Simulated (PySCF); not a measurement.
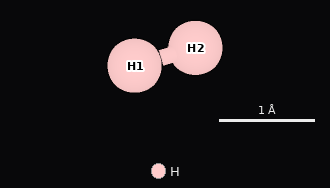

**Figure 1.** The input geometry (ball-and-stick view, seen at a tilt; atoms are numbered from 1 in the order of the input). Bond lengths as drawn: H–H 0.75 Å.

**Run report: H₂, geometry relaxation**

- system: H₂
- method: RKS PBE0-D4/def2-TZVP, density fitting (PySCF 2.14.0)

Input file
```python
import json, numpy as np
from pyscf import gto, scf, dft, mp, cc
EV, BOHR = 27.211386245988, 0.529177210903
mol = gto.M(atom="""
H 2.228693 -0.083901 -0.765672
H 2.084228 -0.741707 -0.443581
""", basis="def2-tzvp", charge=0, spin=0, max_memory=8670, verbose=0)
def mean_field(mol, dm=None):
    mf = dft.RKS(mol, xc="pbe0").density_fit()
    mf.conv_tol = 1e-9; mf.grids.level = 4
    mf.kernel(dm0=dm)
    if not mf.converged: mf = mf.newton().run(mf.mo_coeff, mf.mo_occ)
    assert mf.converged
    return mf
def d4(mol):
    from pyscf.dispersion.dftd4 import DFTD4Dispersion
    real = gto.M(atom=[(mol.atom_pure_symbol(i), mol.atom_coord(i)) for i in range(2)], unit='B', charge=mol.charge, spin=None, basis='def2-svp', verbose=0)
    r = DFTD4Dispersion(real, xc="pbe0", atm=True).get_dispersion(grad=True); return r["energy"], r["gradient"]
def energy_and_gradient(mol, dm=None):
    mf = mean_field(mol, dm); e, g = d4(mol)
    return mf, (mf.e_tot + e) * EV, (mf.nuc_grad_method().kernel()[:2] + g) * EV / BOHR
out = {}
# rational-function steps on a BFGS-updated Hessian; the first Hessian (eV/A^2) comes from GFN2-xTB
H = np.load("h0.npy"); x = mol.atom_coords(unit="A").ravel(); dm = old = None; trust = 0.2; steps = []
for it in range(90):
    mol.set_geom_(x.reshape(-1, 3), unit="A"); mf, e, g = energy_and_gradient(mol, dm); g = g.ravel(); dm = mf.make_rdm1()
    print(f"relax step {it + 1}: E = {e:.6f} eV, largest force component {abs(g).max():.4f} eV/A", flush=True); steps.append([e, x.reshape(-1, 3).tolist(), (-g).reshape(-1, 3).tolist()])
    if abs(g).max() < 0.008: out['converged'] = True; break
    if old is not None:
        s, z = x - old[0], g - old[1]
        if s @ z > 1e-8: H = H + np.outer(z, z) / (s @ z) - np.outer(H @ s, H @ s) / (s @ H @ s)
        trust = max(0.03, trust / 2) if e > old[2] + 1e-4 else min(0.35, trust * 1.3)
    w, V = np.linalg.eigh(H); w = np.maximum(abs(w), 0.08); f = V.T @ g; M = np.diag(np.append(w, 0.0)); M[-1, :-1] = M[:-1, -1] = f
    dx = V @ (-f / (w - np.linalg.eigvalsh(M)[0])); big = np.linalg.norm(dx.reshape(-1, 3), axis=1).max(); dx *= min(1, trust / big)
    old = (x, g, e); x = x + dx
out.update(energy=e, forces=steps[-1][2], positions=steps[-1][1], steps=steps)
out['s2'] = mf.spin_square()[0]; out['nelec'] = mol.nelec
print(f"Total energy {out['energy']:.6f} eV, <S^2> {out['s2']:.4f}")
json.dump(out, open("out.json", "w"), default=float)
```

Run as:
```bash
OMP_NUM_THREADS=4 python run.py
```

Output
```
relax step 1: E = -31.790795 eV, largest force component 0.0161 eV/A
relax step 2: E = -31.790800 eV, largest force component 0.0020 eV/A
Total energy -31.790800 eV, <S^2> 0.0000
```

Trajectory as extended XYZ (Å, eV, eV/Å), 2 frames, from step=1 to step=2
```
2
Properties=species:S:1:pos:R:3:forces:R:3 step=1 energy=-31.79079
H     2.2287   -0.0839   -0.7657   -0.0035  -0.0161   0.0079
H     2.0842   -0.7417   -0.4436    0.0035   0.0161  -0.0079
2
Properties=species:S:1:pos:R:3:forces:R:3 step=2 energy=-31.79080
H     2.2286   -0.0842   -0.7655    0.0004   0.0020  -0.0010
H     2.0843   -0.7415   -0.4437   -0.0004  -0.0020   0.0010
```

Summary

```json
{"quantity": "outcome", "value": "converged"}
{"quantity": "total energy", "value": "−31.7908 eV"}
{"quantity": "largest force (length of the vector) at the end", "value": "0.002 eV/Å"}
{"quantity": "hardware", "value": "4 threads of Intel Xeon, 31 GiB of memory available, shared host"}
{"quantity": "wall time", "value": "1.1 s (CPU time 1.7 s)"}
{"quantity": "peak memory", "value": "0.17 GiB"}
```
